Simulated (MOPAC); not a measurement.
# Run report: CH$_{5}$GeO, geometry relaxation

- system: CH$_{5}$GeO, multiplicity 2, SMILES [CH3][GeH2][O]
- method: PM6-D3H4, unrestricted, dispersion D3H4 (MOPAC 23.2.5)

The geometry comes from this level: GFN2-xTB.

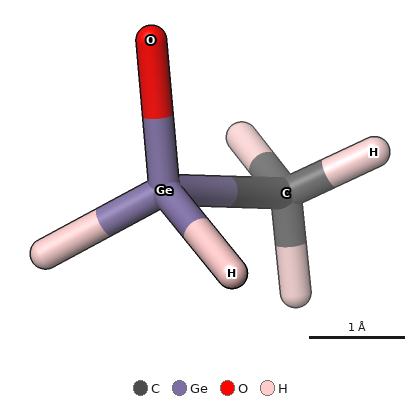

*The input geometry (stick view, seen at a tilt). Sticks mark near contacts.*

Bond lengths as drawn: C–Ge 2.07 Å, C–H 1.08 Å, Ge–H 1.52 Å and Ge–O 1.62 Å.

Input file (run.py)
```python
from ase.calculators.mopac import MOPAC
from ase.vibrations import Vibrations
from ase.optimize import BFGS
from ase import Atoms

atoms = Atoms(
    ['C', 'Ge', 'O', 'H', 'H', 'H', 'H', 'H'],
    positions=[
        [-0.602040, 0.799090, -0.330300],
        [0.578960, -0.768470, 0.317440],
        [1.110660, -0.312370, 1.779470],
        [0.032870, 1.673700, -0.366980],
        [-1.394180, 0.914700, 0.396940],
        [-0.973850, 0.516430, -1.305360],
        [1.627960, -0.875940, -0.777500],
        [-0.380390, -1.947140, 0.286280],
    ],
)
mopac = MOPAC(label="job", method="PM6-D3H4", task="1SCF GRADIENTS GEO-OK AUX(PRECISION=9) THREADS=1 UHF DOUBLET")
atoms.calc = mopac
opt = BFGS(atoms, trajectory="opt.traj")
done = opt.run(fmax=0.05, steps=80)
print("converged:", done)
energy = atoms.get_potential_energy()
print("energy / eV: %.6f" % energy)
print("dipole (e A):", atoms.get_dipole_moment().round(4))
print("final positions (A):")
for atom in atoms:
    print(f"{atom.symbol:2s} {atom.x:11.6f} {atom.y:11.6f} {atom.z:11.6f}")
vib = Vibrations(atoms, name="vib", delta=0.01)
vib.run()
vib.summary()
```

Hardware: 1 thread of Arm Neoverse N1, 54 GiB of memory available, shared host.

Run as:
```bash
export ASE_MOPAC_COMMAND="mopac PREFIX.mop > /dev/null 2>&1"
python run.py
```

Log
```
Step          Energy          fmax
BFGS:    0         1.620652        5.111267
BFGS:    1         1.141512        2.120222
BFGS:    2         1.028476        0.725709
BFGS:    3         1.014667        0.462944
BFGS:    4         0.997514        0.287235
BFGS:    5         0.988285        0.477029
BFGS:    6         0.968129        0.645714
BFGS:    7         0.954067        0.481997
BFGS:    8         0.947733        0.159501
BFGS:    9         0.946684        0.060777
BFGS:   10         0.946311        0.055222
BFGS:   11         0.945968        0.060922
BFGS:   12         0.945814        0.036096
converged: True
energy / eV: 0.945814
dipole (e A): [-0.199  -0.1826 -0.559 ]
final positions (A):
C    -0.596902    0.771078   -0.349226
Ge    0.490405   -0.745291    0.174335
O     1.170121   -0.385305    1.818332
H     0.023879    1.693328   -0.377465
H    -1.411560    0.928914    0.391152
H    -1.042985    0.601473   -1.350939
H     1.716406   -0.880596   -0.700762
H    -0.349375   -1.983601    0.394563
---------------------
  #    meV     cm^-1
---------------------
  0    0.0i      0.2i
  1    0.0i      0.1i
  2    0.0       0.1
  3    1.0       7.8
  4    1.5      11.8
  5    2.3      18.7
  6    8.1      65.1
  7   23.7     191.4
  8   43.9     353.8
  9   66.9     539.5
 10   75.0     604.6
 11   77.3     623.8
 12   86.1     694.0
 13   97.0     782.0
 14  105.8     853.6
 15  106.6     860.1
 16  165.8    1336.9
 17  166.0    1338.6
 18  166.9    1346.5
 19  281.5    2270.3
 20  290.4    2342.6
 21  330.4    2664.7
 22  331.1    2670.9
 23  353.3    2849.7
---------------------
Zero-point energy: 1.390 eV
```

Trajectory as extended XYZ (Å, eV, eV/Å), 13 frames, from step=0 to step=12
```
8
Properties=species:S:1:pos:R:3:forces:R:3 step=0 energy=1.62065
C    -0.6020    0.7991   -0.3303    0.7171  -0.8503   0.5038
Ge    0.5790   -0.7685    0.3174   -1.8893  -1.0517  -4.6314
O     1.1107   -0.3124    1.7795    1.3663   1.2564   3.8449
H     0.0329    1.6737   -0.3670    0.3717   0.5672  -0.0365
H    -1.3942    0.9147    0.3969   -0.5086   0.0968   0.4336
H    -0.9738    0.5164   -1.3054   -0.2232  -0.1458  -0.5632
H     1.6280   -0.8759   -0.7775    0.1404   0.0951   0.1929
H    -0.3804   -1.9471    0.2863    0.0256   0.0323   0.2558
8
Properties=species:S:1:pos:R:3:forces:R:3 step=1 energy=1.14151
C    -0.5918    0.7869   -0.3231    0.7477  -1.2007   0.1960
Ge    0.5520   -0.7835    0.2513   -1.2739   1.0982  -1.2909
O     1.1302   -0.2944    1.8344    0.4929   0.0066   0.9360
H     0.0382    1.6818   -0.3675    0.0368   0.2438  -0.0092
H    -1.4014    0.9161    0.4031   -0.1805   0.1253   0.1079
H    -0.9770    0.5143   -1.3134   -0.2180   0.2010  -0.2082
H     1.6300   -0.8746   -0.7747    0.5469  -0.0494  -0.0521
H    -0.3800   -1.9467    0.2899   -0.1518  -0.4247   0.3205
8
Properties=species:S:1:pos:R:3:forces:R:3 step=2 energy=1.02848
C    -0.5748    0.7605   -0.3178    0.0494  -0.1257  -0.0371
Ge    0.5212   -0.7642    0.2127   -0.2676   0.6560   0.1570
O     1.1438   -0.2909    1.8637   -0.0016  -0.3345  -0.3396
H     0.0399    1.6883   -0.3678   -0.1156  -0.1073   0.0254
H    -1.4065    0.9189    0.4065    0.1240   0.0165  -0.1021
H    -0.9820    0.5180   -1.3191   -0.1434   0.2220  -0.0482
H     1.6414   -0.8753   -0.7753    0.4075  -0.0390   0.0494
H    -0.3830   -1.9551    0.2971   -0.0525  -0.2880   0.2952
8
Properties=species:S:1:pos:R:3:forces:R:3 step=3 energy=1.01467
C    -0.5731    0.7573   -0.3178   -0.0751   0.0385  -0.1055
Ge    0.5148   -0.7547    0.2104   -0.0956   0.3125   0.1362
O     1.1452   -0.2949    1.8623   -0.0110  -0.3157  -0.3384
H     0.0385    1.6872   -0.3674   -0.0938  -0.0826   0.0181
H    -1.4051    0.9193    0.4053    0.0962   0.0150  -0.0828
H    -0.9845    0.5214   -1.3205   -0.1331   0.2107  -0.0402
H     1.6480   -0.8759   -0.7743    0.2741  -0.0247   0.1427
H    -0.3839   -1.9597    0.3020    0.0382  -0.1538   0.2699
8
Properties=species:S:1:pos:R:3:forces:R:3 step=4 energy=0.99751
C    -0.5742    0.7561   -0.3211   -0.1724   0.1686  -0.1560
Ge    0.5059   -0.7388    0.2095    0.0909  -0.2542  -0.0820
O     1.1470   -0.3074    1.8530    0.0383  -0.2270  -0.1562
H     0.0346    1.6841   -0.3666   -0.0217   0.0329  -0.0099
H    -1.4012    0.9201    0.4021   -0.0213   0.0304  -0.0095
H    -0.9910    0.5308   -1.3232   -0.1342   0.1751  -0.0784
H     1.6619   -0.8770   -0.7685    0.0462   0.0041   0.2789
H    -0.3830   -1.9679    0.3149    0.1743   0.0701   0.2132
8
Properties=species:S:1:pos:R:3:forces:R:3 step=5 energy=0.98828
C    -0.5772    0.7576   -0.3253   -0.1532   0.1582  -0.1295
Ge    0.5023   -0.7338    0.2078    0.1130  -0.4163  -0.2037
O     1.1486   -0.3180    1.8454    0.0753  -0.1659  -0.0249
H     0.0322    1.6831   -0.3663    0.0145   0.0917  -0.0289
H    -1.3997    0.9211    0.4002   -0.0844   0.0371   0.0246
H    -0.9968    0.5388   -1.3261   -0.1368   0.1509  -0.1076
H     1.6704   -0.8775   -0.7609   -0.0261   0.0134   0.2933
H    -0.3798   -1.9714    0.3253    0.1978   0.1309   0.1767
8
Properties=species:S:1:pos:R:3:forces:R:3 step=6 energy=0.96813
C    -0.5862    0.7627   -0.3375   -0.0723   0.0979  -0.0364
Ge    0.4943   -0.7287    0.1982    0.1112  -0.5412  -0.3342
O     1.1547   -0.3473    1.8273    0.1236  -0.0429   0.1900
H     0.0268    1.6833   -0.3666    0.0659   0.1630  -0.0670
H    -1.3983    0.9246    0.3964   -0.1741   0.0353   0.0619
H    -1.0142    0.5617   -1.3361   -0.1215   0.0989  -0.1312
H     1.6910   -0.8786   -0.7365   -0.1061   0.0204   0.2317
H    -0.3681   -1.9777    0.3547    0.1732   0.1686   0.0852
8
Properties=species:S:1:pos:R:3:forces:R:3 step=7 energy=0.95407
C    -0.5941    0.7674   -0.3478   -0.0064   0.0424   0.0327
Ge    0.4888   -0.7315    0.1851    0.0799  -0.4017  -0.2541
O     1.1619   -0.3729    1.8153    0.1047   0.0219   0.2197
H     0.0233    1.6863   -0.3680    0.0648   0.1381  -0.0836
H    -1.4001    0.9281    0.3942   -0.1694   0.0152   0.0418
H    -1.0309    0.5828   -1.3466   -0.0776   0.0658  -0.0825
H     1.7072   -0.8794   -0.7129   -0.0865   0.0119   0.1094
H    -0.3560   -1.9808    0.3808    0.0905   0.1064   0.0167
8
Properties=species:S:1:pos:R:3:forces:R:3 step=8 energy=0.94773
C    -0.5981    0.7701   -0.3526    0.0202   0.0090   0.0491
Ge    0.4872   -0.7388    0.1749    0.0351  -0.1374  -0.0731
O     1.1672   -0.3861    1.8121    0.0479   0.0276   0.1183
H     0.0225    1.6901   -0.3704    0.0289   0.0588  -0.0745
H    -1.4040    0.9302    0.3935   -0.1001  -0.0075  -0.0057
H    -1.0410    0.5951   -1.3532   -0.0282   0.0523  -0.0033
H     1.7144   -0.8796   -0.6990   -0.0054  -0.0034  -0.0041
H    -0.3483   -1.9810    0.3946    0.0015   0.0006  -0.0068
8
Properties=species:S:1:pos:R:3:forces:R:3 step=9 energy=0.94668
C    -0.5980    0.7705   -0.3521    0.0135   0.0051   0.0321
Ge    0.4880   -0.7425    0.1726    0.0187  -0.0183   0.0159
O     1.1686   -0.3866    1.8141    0.0170   0.0101   0.0423
H     0.0231    1.6918   -0.3720    0.0070   0.0162  -0.0573
H    -1.4064    0.9303    0.3935   -0.0535  -0.0138  -0.0254
H    -1.0423    0.5971   -1.3538   -0.0101   0.0492   0.0280
H     1.7146   -0.8797   -0.6978    0.0317  -0.0094  -0.0331
H    -0.3475   -1.9808    0.3955   -0.0243  -0.0391  -0.0024
8
Properties=species:S:1:pos:R:3:forces:R:3 step=10 energy=0.94631
C    -0.5975    0.7705   -0.3510    0.0056   0.0047   0.0164
Ge    0.4888   -0.7441    0.1726    0.0131   0.0209   0.0451
O     1.1691   -0.3856    1.8161    0.0036  -0.0018   0.0050
H     0.0236    1.6925   -0.3736   -0.0025  -0.0020  -0.0415
H    -1.4081    0.9299    0.3931   -0.0275  -0.0136  -0.0287
H    -1.0423    0.5978   -1.3531   -0.0038   0.0432   0.0342
H     1.7146   -0.8798   -0.6989    0.0344  -0.0104  -0.0309
H    -0.3481   -1.9812    0.3947   -0.0229  -0.0409   0.0005
8
Properties=species:S:1:pos:R:3:forces:R:3 step=11 energy=0.94597
C    -0.5970    0.7708   -0.3497   -0.0005   0.0009   0.0005
Ge    0.4899   -0.7452    0.1734    0.0058   0.0370   0.0481
O     1.1697   -0.3849    1.8179   -0.0044  -0.0108  -0.0191
H     0.0239    1.6932   -0.3758   -0.0081  -0.0140  -0.0195
H    -1.4103    0.9293    0.3922   -0.0025  -0.0098  -0.0233
H    -1.0425    0.5995   -1.3518   -0.0001   0.0289   0.0277
H     1.7153   -0.8802   -0.7003    0.0179  -0.0091  -0.0147
H    -0.3490   -1.9824    0.3942   -0.0082  -0.0231   0.0002
8
Properties=species:S:1:pos:R:3:forces:R:3 step=12 energy=0.94581
C    -0.5969    0.7711   -0.3492   -0.0003  -0.0036  -0.0039
Ge    0.4904   -0.7453    0.1743    0.0004   0.0250   0.0260
O     1.1701   -0.3853    1.8183   -0.0022  -0.0098  -0.0140
H     0.0239    1.6933   -0.3775   -0.0060  -0.0123  -0.0059
H    -1.4116    0.9289    0.3912    0.0052  -0.0056  -0.0129
H    -1.0430    0.6015   -1.3509   -0.0005   0.0147   0.0131
H     1.7164   -0.8806   -0.7008   -0.0030  -0.0067   0.0007
H    -0.3494   -1.9836    0.3946    0.0063  -0.0018  -0.0032
```

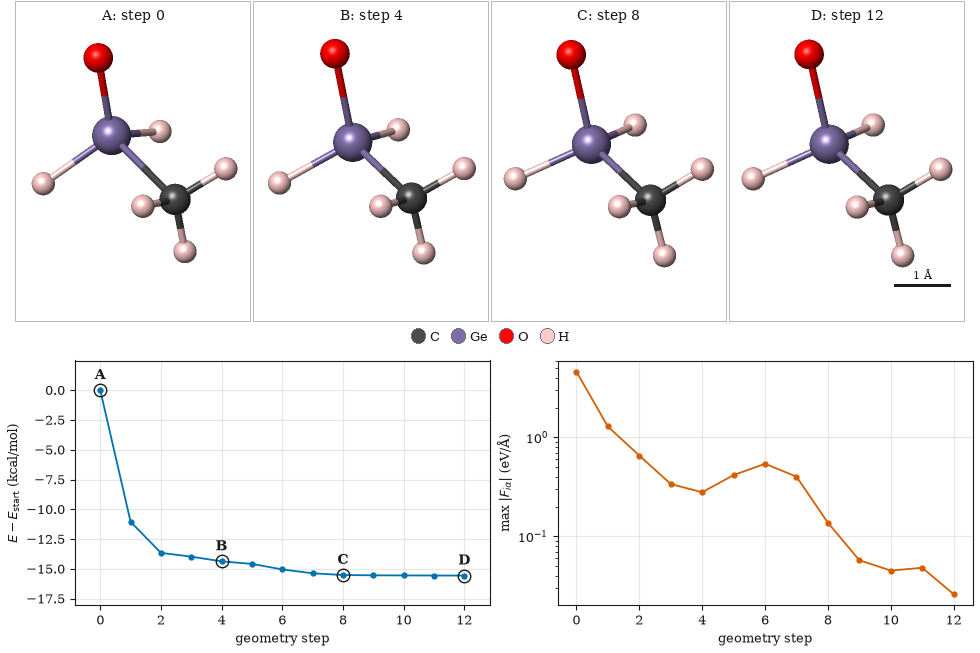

*Frames of the relaxation (ball-and-stick view, seen at a tilt) above the curves, on which the letters mark them (steps are counted from 0).*

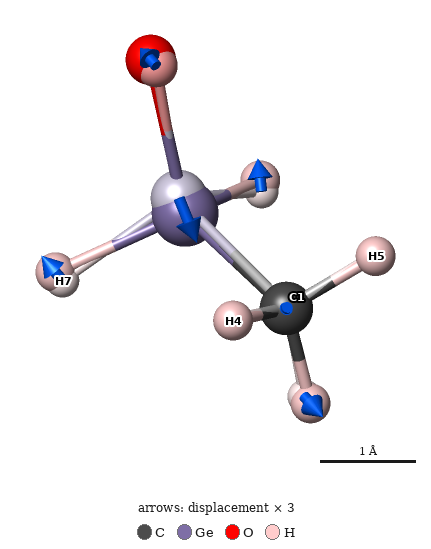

*Start (faint) and end (solid) with the displacements as blue arrows, magnified 3 times (ball-and-stick view, seen at a tilt). The two geometries are laid on each other by the best rigid fit.*

After 12 geometry steps the energy has fallen by 15.6 kcal/mol. Largest force component: 4.6 eV/Å at the start, 0.026 eV/Å at the end. Ge2 moves most after the best rigid fit: 0.17 Å. Largest moves by element: Ge 0.17 Å, H 0.12 Å, O 0.10 Å, C 0.03 Å. Among the contacts that change: Ge2–O3 1.621 → 1.815 Å, C1–Ge2 2.067 → 1.938 Å, C1–H4 1.081 → 1.112 Å, Ge2–H7 1.520 → 1.512 Å. Among the angles that change: O3–Ge2–H7 116.3° → 103.8°, C1–Ge2–H7 102.8° → 111.6°, H7–Ge2–H8 111.5° → 117.5°. (Atoms are counted from 1 in the order of the input.)

Results in brief

| quantity | value |
| --- | --- |
| outcome | converged |
| heat of formation | 21.81 kcal/mol |
| basis functions | 17 |
| wall time | 6.6 s |
| peak memory | 0.12 GiB |

Remarks

MOPAC's energies along a path are heats of formation.
